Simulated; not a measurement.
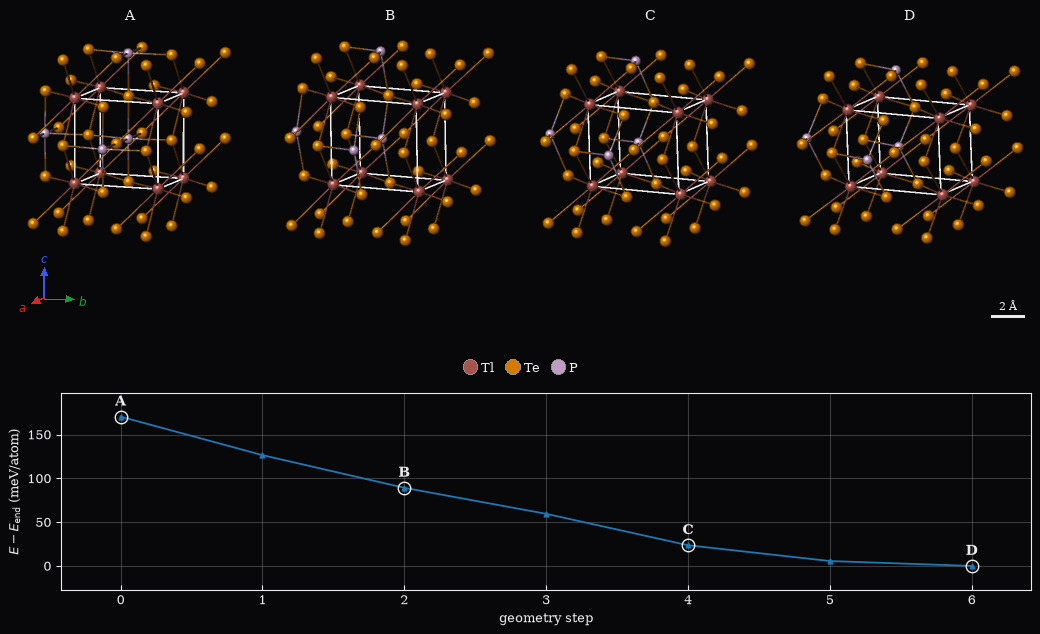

Frames of a relaxation of a crystal of TlTe₃P (built on the cubic perovskite_221 type) (coarse preliminary run), marked on the history of the run. Style: ball-and-stick. Shown: the cell of the calculation, reduced to other axes, slightly off an axis. Lengths and directions refer to the drawn axes.

The calculation used DFT PBE, scalar-relativistic, plane waves, PAW. Settings: plane-wave cutoff 420 eV; k-point mesh 4 × 4 × 4; occupations gaussian; smearing width 0.1 eV; no spin polarisation; cell and atoms relaxed; force threshold 0.015 eV/Å; at most 120 steps.

### What happens along the run?

The run was cut off at its time limit before the relaxation converged, so the last structure is only a point on the way. Over 6 geometry steps the energy falls by 170 meV per atom. Largest force component: 0.55 eV/Å at the start, 0.16 eV/Å at the end. The pressure goes from 2.07 to 0.03 GPa. The atom that moves furthest relative to the cell is the P atom (0.63 Å along [1 −1 0]). Largest moves by element: P 0.63 Å, Te 0.52 Å, Tl 0.11 Å. The volume changes by +7.3 %, with a 5.341 → 5.920 Å (+10.8 %), b 5.348 → 5.871 Å (+9.8 %), c 5.373 → 4.796 Å (−10.7 %), α 91.8° → 96.1°, β 90.2° → 92.3°, γ 93.3° → 97.0°. Among the contacts that change: P–Te 2.781 → 3.530 Å, P–Te 2.821 → 3.542 Å, Te–Te 3.842 → 3.322 Å, Te–Te 3.597 → 4.101 Å. Bond angles that change, for instance: P–Te–P 178.0° → 126.6°, Te–P–Te 178.0° → 126.6°, Te–P–Te 89.9° → 110.9°. The space group stays P1 (No. 1). The run took 3.9 min on 1 thread of Intel(R) Xeon(R) Processor @ 2.70GHz, with other jobs on the host, peak memory 0.5 GiB. From step 0 to 2: the P atom moves most (0.36 Å), volume +8.7 %, energy −81.2 meV per atom. From step 2 to 4: a Te atom moves most (0.38 Å), volume −0.8 %, energy −65.6 meV per atom. From step 4 to 6: the P atom moves most (0.10 Å), volume −0.5 %, energy −23.6 meV per atom.

```
step  E − E(0), meV/atom  largest force component, eV/Å  pressure, GPa  volume, Å³/atom
   0                0.00                         0.5484           2.07           30.629
   1              -43.95                         0.6291          -0.08           32.570
   2              -81.25                         0.3015          -0.24           33.300
   3             -110.91                         0.4460          -0.31           33.662
   4             -146.81                         0.4528           0.17           33.017
   5             -164.83                         0.2026           0.29           32.443
   6             -170.44                         0.1597           0.03           32.855
```
